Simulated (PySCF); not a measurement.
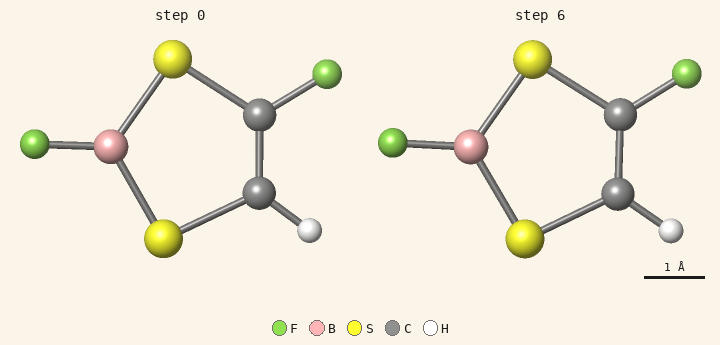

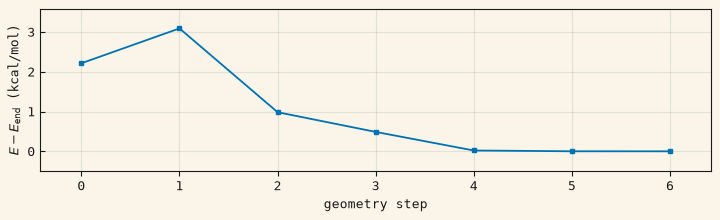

First and last geometry of a relaxation of C2HBF2S2, with the history of the run. The picture is a ball-and-stick view, seen face on.

The start comes from GFN2-xTB. Its atoms were then displaced at random by about 0.01 Å.

All numbers below come from PySCF, PBE0-D3(BJ)/def2-SVP geometry optimisation, gas phase. 

Question: What do the curves and the structures tell?

Answer: It converged. The largest move after the best rigid fit is that of an F atom, 0.039 Å. By element the largest moves are F 0.039 Å, C 0.027 Å, S 0.025 Å, H 0.025 Å, B 0.004 Å. Some distances before and after: C–S 1.793 → 1.746 Å, B–F 1.287 → 1.321 Å, C–H 1.060 → 1.091 Å, C–C 1.323 → 1.343 Å. Among the angles between lasting bonds that change: C–C–H 126.2° → 122.9°. Over 6 geometry steps the energy falls by 2.21 kcal/mol.

Cost: a run of the PBE0-D3(BJ)/def2-SVP geometry optimisation behind this (8 atoms in its input) took 37 s on one thread of Arm Neoverse V1, with a peak memory of 0.45 GiB. The host was shared with other jobs, which can slow a run.
